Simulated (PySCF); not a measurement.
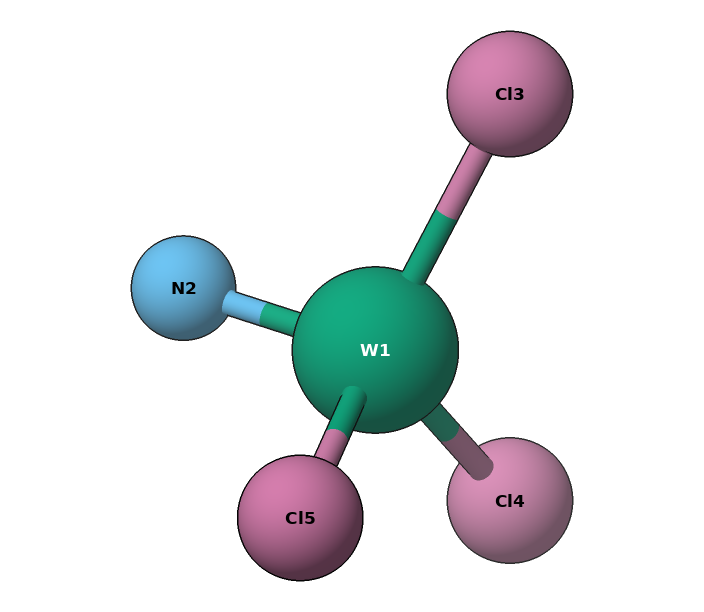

Charge 0, singlet. Computed geometry: PBE/def2-SVP with core potentials optimisation.

Give these bond angles: N2–W1–Cl3, Cl3–W1–Cl4.

| angle | degrees |
| --- | --- |
| N2–W1–Cl3 | 104.4 |
| Cl3–W1–Cl4 | 114.1 |

The search tried a few shapes and spins; others may lie lower.

The run behind this (5 atoms in its input) took 31 s (wall time) on 4 threads (processor not recorded).
